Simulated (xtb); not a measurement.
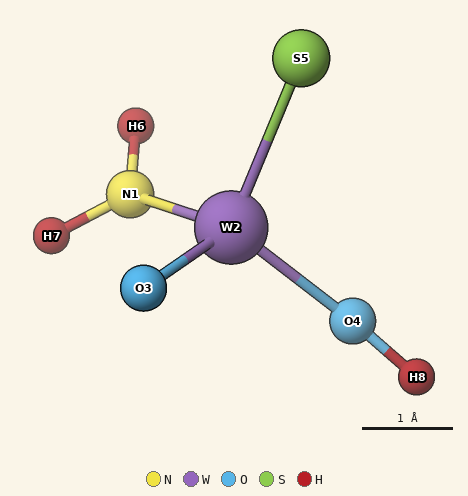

*The input geometry (ball-and-stick view, seen at a tilt; atoms are numbered from 1 in the order of the input). Sticks mark near contacts.*

Bond lengths as drawn: H–N 1.01 Å, H–O 0.95 Å, N–W 1.90 Å, O–W 1.70 to 1.81 Å and S–W 2.16 Å.

Frequency calculation of WNH$_{3}$SO$_{2}$

The run: frequency calculation of WNH$_{3}$SO$_{2}$, SMILES [NH2][W](=[O])([OH])=[S]. Method and program: GFN1-xTB (xtb 6.7.1 later snapshot).

The geometry was optimised with GFN1-xTB.

Input file (input.xyz)
```
8
H3NO2SW
N     -0.69117400     1.13472100     0.48312200
W      0.53799800    -0.18633900    -0.10223400
O      1.76989900    -0.25271600     1.06921200
O     -0.34030800    -1.74408200    -0.36946900
S      1.31966900     0.51669000    -1.98461800
H     -1.23538500     1.77004600    -0.08222000
H     -0.78332000     1.42563000     1.44749700
H     -0.57737700    -2.66394100    -0.46128000
```

File xtb.inp
```
$hess
   step=0.0002
$end
```

Hardware: 1 thread of Arm Neoverse V2, 24 GiB of memory available, shared host.

Run as:
```bash
xtb input.xyz --uhf 0 --input xtb.inp --gfn 1 --hess | tee out.txt
```

Output
```
* xtb version 6.7.1
   ID    Z sym.   atoms
    1    7 N      1
    2   74 W      2
    3    8 O      3, 4
    4   16 S      5
    5    1 H      6-8

           -------------------------------------------------
          |                Calculation Setup                |
           -------------------------------------------------

          program call               : xtb input.xyz --uhf 0 --input xtb.inp --gfn 1 --hess
          coordinate file            : input.xyz
          omp threads                :                     1

           -------------------------------------------------
          |                 G F N 1 - x T B                 |
           -------------------------------------------------

      * Hamiltonian:
        H0-scaling (s, p, d)           1.850000    2.250000    2.000000
        zeta-weighting                 0.000000
      * Dispersion:
        s8                             2.400000
        a1                             0.630000
        a2                             5.000000
        s9                             0.000000
      * Repulsion:
        kExp                           1.500000
        rExp                           1.000000
      * Coulomb:
        alpha                          2.000000
        third order                    atomic
        anisotropic                    false
      * Halogen bond correction:
        rad-scale                      1.300000
        damping                        0.440000

          ...................................................
          :                      SETUP                      :
          :.................................................:
          :  # basis functions                  38          :
          :  # atomic orbitals                  36          :
          :  # shells                           18          :
          :  # electrons                        32          :
          :  # halogen bonds                     0          :
          :  max. iterations                   250          :
          :  Hamiltonian                  GFN1-xTB          :
          :  restarted?                      false          :
          :  GBSA solvation                  false          :
          :  PC potential                    false          :
          :  electronic temp.          300.0000000     K    :
          :  accuracy                    1.0000000          :
          :  -> integral cutoff          0.2500000E+02      :
          :  -> integral neglect         0.1000000E-07      :
          :  -> SCF convergence          0.1000000E-05 Eh   :
          :  -> wf. convergence          0.2000000E-04 e    :
          :  Broyden damping             0.4000000          :
          :  net charge                          0          :
          :  unpaired electrons                  0          :
          ...................................................

 iter      E             dE          RMSdq      gap      omega  full diag
   1    -20.4409885 -0.204410E+02  0.839E+00    4.28       0.0  T
   2    -20.4868057 -0.458172E-01  0.466E+00    3.62       1.0  T
   3    -20.4893206 -0.251491E-02  0.226E+00    4.01       1.0  T
   4    -20.4926585 -0.333793E-02  0.369E-01    3.74       1.0  T
   5    -20.4930544 -0.395906E-03  0.852E-02    3.81       1.0  T
   6    -20.4931140 -0.595799E-04  0.186E-02    3.81       1.9  T
   7    -20.4931150 -0.951252E-06  0.449E-03    3.81       7.9  T
   8    -20.4931152 -0.234165E-06  0.473E-04    3.81      74.8  T
   9    -20.4931152  0.272635E-09  0.295E-04    3.81     120.0  T
  10    -20.4931152 -0.941036E-09  0.602E-05    3.81     586.9  T
  11    -20.4931152 -0.148539E-10  0.133E-06    3.81   26597.9  T

   *** convergence criteria satisfied after 11 iterations ***

         #    Occupation            Energy/Eh            Energy/eV
      -------------------------------------------------------------
         1        2.0000           -0.7984188             -21.7261
       ...           ...                  ...                  ...
        10        2.0000           -0.4844835             -13.1835
        11        2.0000           -0.4762338             -12.9590
        12        2.0000           -0.4694609             -12.7747
        13        2.0000           -0.4261443             -11.5960
        14        2.0000           -0.4038376             -10.9890
        15        2.0000           -0.3910272             -10.6404
        16        2.0000           -0.3828197             -10.4171 (HOMO)
        17                         -0.2428484              -6.6082 (LUMO)
        18                         -0.2221137              -6.0440
        19                         -0.1583644              -4.3093
        20                         -0.1426473              -3.8816
        21                         -0.1320077              -3.5921
       ...                                ...                  ...
        36                          0.8561848              23.2980
      -------------------------------------------------------------
                  HL-Gap            0.1399713 Eh            3.8088 eV
             Fermi-level           -0.3128340 Eh           -8.5126 eV

 SCC (total)                   0 d,  0 h,  0 min,  0.006 sec
 SCC setup                      ...        0 min,  0.000 sec (  0.876%)
 Dispersion                     ...        0 min,  0.000 sec (  0.378%)
 classical contributions        ...        0 min,  0.000 sec (  0.077%)
 integral evaluation            ...        0 min,  0.001 sec ( 22.469%)
 iterations                     ...        0 min,  0.002 sec ( 38.313%)
 molecular gradient             ...        0 min,  0.002 sec ( 35.978%)
 printout                       ...        0 min,  0.000 sec (  1.741%)

         :::::::::::::::::::::::::::::::::::::::::::::::::::::
         ::                     SUMMARY                     ::
         :::::::::::::::::::::::::::::::::::::::::::::::::::::
         :: total energy             -20.339130694568 Eh    ::
         :: gradient norm              0.000052440492 Eh/a0 ::
         :: HOMO-LUMO gap              3.808814057830 eV    ::
         ::.................................................::
         :: SCC energy               -20.493115211485 Eh    ::
         :: -> electrostatic           0.191552680363 Eh    ::
         :: repulsion energy           0.157024649462 Eh    ::
         :: dispersion energy         -0.003040132545 Eh    ::
         :: halogen bond corr.         0.000000000000 Eh    ::
         :: add. restraining           0.000000000000 Eh    ::
         :: total charge              -0.000000000000 e     ::
         :::::::::::::::::::::::::::::::::::::::::::::::::::::

           -------------------------------------------------
          |                Numerical Hessian                |
           -------------------------------------------------
step length          :   0.00020
SCC accuracy         :   0.30000
Hessian scale factor :   1.00000
frozen atoms in %    :   0.00000    0
RMS gradient         :   0.00005
estimated CPU  time      0.00 min

writing file <hessian>, containing the non-mass-weighted Hessian matrix in atomic units (Eₕ/Bohr²).

 projected vibrational frequencies (cm⁻¹)
eigval :       -0.00    -0.00    -0.00    -0.00     0.00     0.00
eigval :      137.31   153.95   171.35   189.62   214.19   240.52
eigval :      270.88   344.32   510.85   534.48   645.56   690.58
eigval :      694.57  1035.48  1507.01  3435.43  3498.77  3747.00
           -------------------------------------------------
          |                Property Printout                |
           -------------------------------------------------

    * Orbital Energies and Occupations

         #    Occupation            Energy/Eh            Energy/eV
      -------------------------------------------------------------
         1        2.0000           -0.7984188             -21.7261
       ...           ...                  ...                  ...
         4        2.0000           -0.6888934             -18.7457
         5        2.0000           -0.6054474             -16.4751
         6        2.0000           -0.5493084             -14.9474
         7        2.0000           -0.5351361             -14.5618
         8        2.0000           -0.5333359             -14.5128
         9        2.0000           -0.4953526             -13.4792
        10        2.0000           -0.4844834             -13.1835
        11        2.0000           -0.4762338             -12.9590
        12        2.0000           -0.4694609             -12.7747
        13        2.0000           -0.4261443             -11.5960
        14        2.0000           -0.4038376             -10.9890
        15        2.0000           -0.3910272             -10.6404
        16        2.0000           -0.3828197             -10.4171 (HOMO)
        17                         -0.2428483              -6.6082 (LUMO)
        18                         -0.2221137              -6.0440
        19                         -0.1583644              -4.3093
        20                         -0.1426473              -3.8816
        21                         -0.1320077              -3.5921
        22                         -0.1152671              -3.1366
        23                         -0.0946294              -2.5750
        24                         -0.0501031              -1.3634
        25                          0.0358656               0.9760
        26                          0.0367415               0.9998
        27                          0.0663457               1.8054
       ...                                ...                  ...
        36                          0.8561848              23.2980
      -------------------------------------------------------------
                  HL-Gap            0.1399713 Eh            3.8088 eV
             Fermi-level           -0.3128340 Eh           -8.5126 eV

  Mulliken/CM5 charges         n(s)   n(p)   n(d)
     1     -0.68585 -1.28770   1.494  4.192  0.000
     2      1.76062  2.55682   0.364  0.821  3.055
     3     -0.70423 -0.94271   1.737  4.967  0.000
     4     -0.72535 -1.07745   1.685  5.040  0.000
     5     -0.46976 -0.61402   1.854  4.630 -0.015
     6      0.22031  0.40551   0.780  0.000  0.000
     7      0.22610  0.41095   0.774  0.000  0.000
     8      0.37817  0.54862   0.622  0.000  0.000

Wiberg/Mayer (AO) data.
largest (>0.10) Wiberg bond orders for each atom

 ---------------------------------------------------------------------------
     #   Z sym  total        # sym  WBO       # sym  WBO       # sym  WBO
 ---------------------------------------------------------------------------
     1   7      3.024 --     2      1.085     6      0.901     7      0.900
     2  74      6.156 --     5      2.075     3      1.904     1      1.085
                             4      0.994
     3   8      2.129 --     2      1.904     5      0.126
     4   8      1.963 --     2      0.994     8      0.819
     5  16      2.336 --     2      2.075     3      0.126
     6   1      0.958 --     1      0.901
     7   1      0.952 --     1      0.900
     8   1      0.859 --     4      0.819
 ---------------------------------------------------------------------------

Topologies differ in total number of bonds
Writing topology from bond orders to xtbtopo.mol

 dipole moment from electron density (au)
     X       Y       Z
  -2.6185  -0.6636   0.4790  total (Debye):    6.973

           -------------------------------------------------
          |               Frequency Printout                |
           -------------------------------------------------
 projected vibrational frequencies (cm⁻¹)
eigval :       -0.00    -0.00    -0.00    -0.00     0.00     0.00
eigval :      137.31   153.95   171.35   189.62   214.19   240.52
eigval :      270.88   344.32   510.85   534.48   645.56   690.58
eigval :      694.57  1035.48  1507.01  3435.43  3498.77  3747.00
 reduced masses (amu)
Molecule has no symmetry elements
It seems to be the C1 point group
    1:     13.86    2:      9.74    3:     28.22    4:     19.53    5:     17.94    6:      7.08
    7:      1.69    8:      4.39    9:      3.50   10:      4.36   11:      6.84   12:      1.28
   13:      1.83   14:      1.38   15:      1.34   16:      1.27   17:     20.72   18:      8.67
   19:      5.40   20:     17.00   21:      1.12   22:      1.05   23:      1.09   24:      1.07
 IR intensities (km·mol⁻¹)
    1:      6.90    2:      4.77    3:      0.95    4:      2.33    5:      2.66    6:      1.36
    7:     43.05    8:     27.23    9:      5.98   10:     27.62   11:     22.76   12:    180.16
   13:     72.95   14:    374.31   15:    415.44   16:     99.04   17:     12.11   18:    146.13
   19:     61.64   20:     98.84   21:     75.55   22:     13.05   23:      4.01   24:    137.90
 Raman intensities (Ä⁴*amu⁻¹)
    1:      0.00    2:      0.00    3:      0.00    4:      0.00    5:      0.00    6:      0.00
    7:      0.00    8:      0.00    9:      0.00   10:      0.00   11:      0.00   12:      0.00
   13:      0.00   14:      0.00   15:      0.00   16:      0.00   17:      0.00   18:      0.00
   19:      0.00   20:      0.00   21:      0.00   22:      0.00   23:      0.00   24:      0.00
 output can be read by thermo (or use thermo option).
 writing <g98.out> molden fake output.
 recommended (thermochemical) frequency scaling factor: 1.0
           -------------------------------------------------
          |             Thermodynamic Functions             |
           -------------------------------------------------

c1  symmetry found (for desy threshold:  0.10E+00) used in thermo

          ...................................................
          :                      SETUP                      :
          :.................................................:
          :  # frequencies                          18      :
          :  # imaginary freq.                       0      :
          :  linear?                             false      :
          :  only rotor calc.                    false      :
          :  symmetry                               c1      :
          :  rotational number                       1      :
          :  scaling factor                  1.0000000      :
          :  rotor cutoff                   50.0000000 cm⁻¹ :
          :  imag. cutoff                  -20.0000000 cm⁻¹ :
          :.................................................:

    mode    ω/cm⁻¹     T·S(HO)/kcal·mol⁻¹    T·S(FR)/kcal·mol⁻¹   T·S(vib)
   ------------------------------------------------------------------------
       1    137.31    -0.84704 ( 98.27%)    -0.75710 (  1.73%)    -0.84548
       2    153.95    -0.78201 ( 98.90%)    -0.72325 (  1.10%)    -0.78136
       3    171.35    -0.72171 ( 99.28%)    -0.69154 (  0.72%)    -0.72149
       4    189.62    -0.66533 ( 99.52%)    -0.66153 (  0.48%)    -0.66531
       5    214.19    -0.59858 ( 99.70%)    -0.62545 (  0.30%)    -0.59866
       6    240.52    -0.53638 ( 99.81%)    -0.59112 (  0.19%)    -0.53649
       7    270.88    -0.47423 ( 99.88%)    -0.55592 (  0.12%)    -0.47433
   ------------------------------------------------------------------------

   temp. (K)  partition function   enthalpy   heat capacity  entropy
                                   cal/mol     cal/K/mol   cal/K/mol   J/K/mol
 298.15  VIB   59.8                 3245.089     19.853     19.007
         ROT  0.223E+06              888.727      2.981     27.456
         INT  0.134E+08             4133.817     22.834     46.464
         TR   0.132E+27             1481.212      4.968     42.622
         TOT                        5615.0291    27.8018    89.0859   372.7353

       T/K    H(0)-H(T)+PV         H(T)/Eh          T*S/Eh         G(T)/Eh
   ------------------------------------------------------------------------
    298.15    0.894812E-02    0.500050E-01    0.423276E-01    0.767740E-02
   ------------------------------------------------------------------------

         :::::::::::::::::::::::::::::::::::::::::::::::::::::
         ::                  THERMODYNAMIC                  ::
         :::::::::::::::::::::::::::::::::::::::::::::::::::::
         :: total free energy         -20.331453294027 Eh   ::
         ::.................................................::
         :: total energy              -20.339130694568 Eh   ::
         :: zero point energy           0.041056852283 Eh   ::
         :: G(RRHO) w/o ZPVE           -0.033379451743 Eh   ::
         :: G(RRHO) contrib.            0.007677400541 Eh   ::
         :::::::::::::::::::::::::::::::::::::::::::::::::::::

           -------------------------------------------------
          | TOTAL ENERGY              -20.339130694568 Eh   |
          | TOTAL ENTHALPY            -20.289125723870 Eh   |
          | TOTAL FREE ENERGY         -20.331453294027 Eh   |
          | GRADIENT NORM               0.000052432620 Eh/α |
          | HOMO-LUMO GAP               3.808813898992 eV   |
           -------------------------------------------------

------------------------------------------------------------------------
------------------------------------------------------------------------
 total:
 *  cpu-time:     0 d,  0 h,  0 min,  0.205 sec
 * ratio c/w:     1.000 speedup
 SCF:
 *  cpu-time:     0 d,  0 h,  0 min,  0.006 sec
 * ratio c/w:     1.000 speedup
 analytical hessian:
 *  cpu-time:     0 d,  0 h,  0 min,  0.195 sec
 * ratio c/w:     1.000 speedup
```

Standard error
```
normal termination of xtb
```

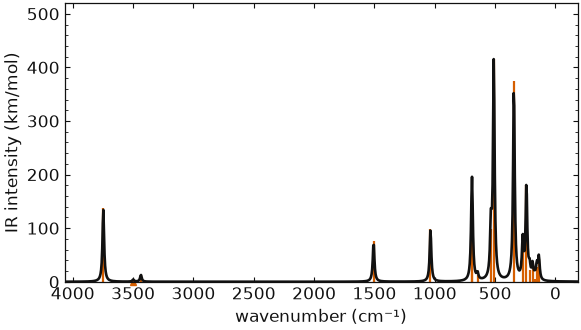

*Harmonic infrared spectrum, unscaled: sticks (degenerate modes added up, dark ones marked on the axis) with a Lorentzian envelope of 16 cm⁻¹ full width, scaled to the tallest stick.*

18 modes from 137 to 3747 cm⁻¹, none imaginary. The strongest line is at 511 cm⁻¹ (415 km/mol).

Key numbers

```csv
quantity,value
outcome,converged
electrons treated,32
total energy,−20.339131 hartree
dispersion energy,−0.003040 hartree
basis functions,38
HOMO,−10.42 eV
LUMO,−6.61 eV
zero-point energy,0.041057 hartree
dipole moment,6.97 D
"wavenumbers, lowest and highest",137 and 3747 cm⁻¹
peak memory,0.072 GiB
```
